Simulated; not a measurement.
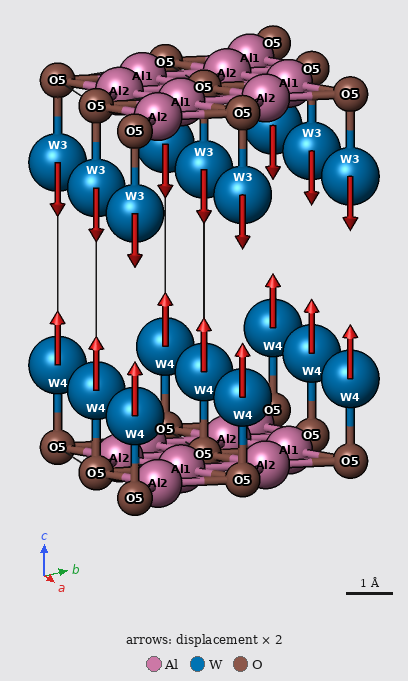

This is a relaxation of crystalline Al2W2O (a generated structure, set up in P6/mmm) (coarse preliminary run). The starting structure is drawn; red arrows show the displacements (the part carried along by the change of the cell is left out), magnified 2 times.

A ball-and-stick model of the cell of the calculation, repeated 2 × 2 × 1 with one cell outlined, seen slightly off an axis.

All numbers below come from DFT PBE, scalar-relativistic, plane waves, PAW. Set-up: plane-wave cutoff 420 eV; k-point mesh 6 × 6 × 2; occupations gaussian; smearing width 0.1 eV; no spin polarisation; cell and atoms relaxed; force threshold 0.04 eV/Å; at most 70 steps.

> What happened in the run?

Over 16 accepted moves (19 points after the start) the energy falls by 2257 meV per atom. Largest force component: 6.3 eV/Å at the start, 0.012 eV/Å at the end. The pressure goes from 73.34 to 0.07 GPa. The line search rejected the trial step at point 9 of the run, counted from 0. At 2 points the geometry stayed and the basis and grid were re-selected for the new cell (energy shift of 91.2 meV per atom at most each time). The largest moves relative to the cell, 0.61 Å, are those of W3 and W4. W3 goes along −c. Al and O stay in place. The drawn cell changes as follows: a = b 3.300 → 4.282 Å (+29.7 %), c 8.105 → 6.257 Å (−22.8 %); the volume changes by +29.9 %. Near-neighbour distances that change, for instance: W3–W4 4.477 → 2.236 Å, Al1–Al2 1.905 → 2.472 Å, Al1–O5 1.905 → 2.472 Å, Al1–W3 2.631 → 3.186 Å. The space group stays P6/mmm (No. 191).

Limits of the set-up: the k-point mesh may be coarse for a cell with partly filled bands.

Time and hardware: the PBE cell relaxation behind this (5 atoms in its input) took 27 s (wall time) on one thread of Intel Xeon Platinum 8581C (Emerald Rapids), with a peak memory of 0.41 GiB. Launch command: `dft run input.yaml --threads 1 --pin off --max-ram 2560MiB --backend cpu --events-out ev --progress --plain --runs-dir out`. The host was shared, and the program was a development build.
